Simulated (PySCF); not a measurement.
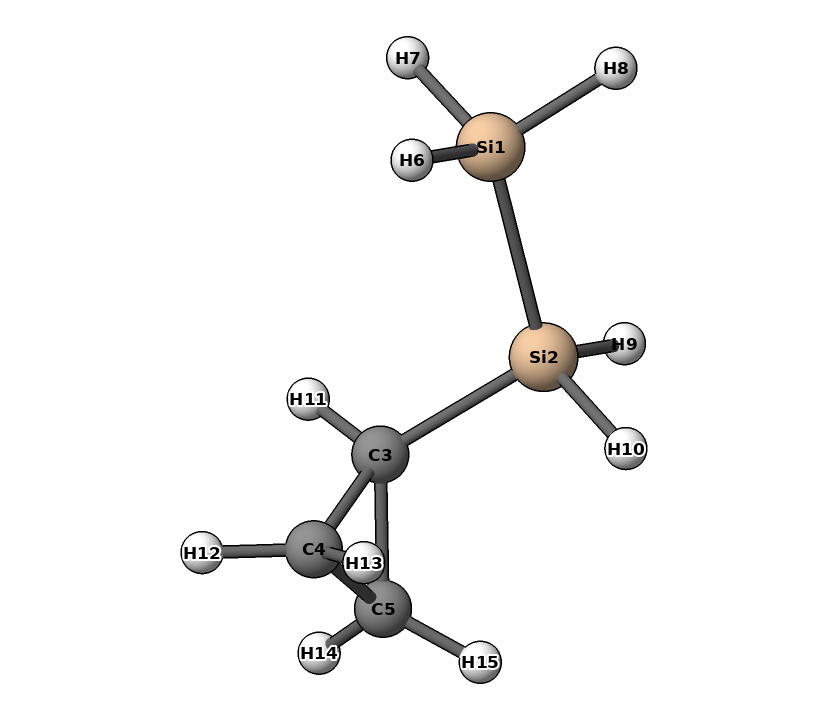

The questions are on Hirshfeld charges. The geometry was computed by an optimisation with GFN2-xTB. No frequency run is at hand to confirm it as a minimum. Properties computed with PBE0/pcSseg-1, gas phase (PySCF 2.14.0).

### Which atom carries the highest charge (most positive or least negative)?

Si2 (0.25 e).

### And the lowest?

C3 (−0.13 e).

List the Hirshfeld charges.

```csv
atom,value (e)
Si1,0.21
Si2,0.25
C3,−0.13
C4,−0.09
C5,−0.09
H6,−0.07
H7,−0.07
H8,−0.08
H9,−0.08
H10,−0.08
H11,0.04
H12,0.05
H13,0.04
H14,0.05
H15,0.05
```

The geometry is semi-empirical. Around Si such bond lengths and angles can be off by a tenth of an ångström or more and by several degrees, and values that hang on the shape move with them.

The PBE0/pcSseg-1 NMR shielding run behind this (15 atoms in its input) needed 14 s of wall time on one thread (processor not recorded).
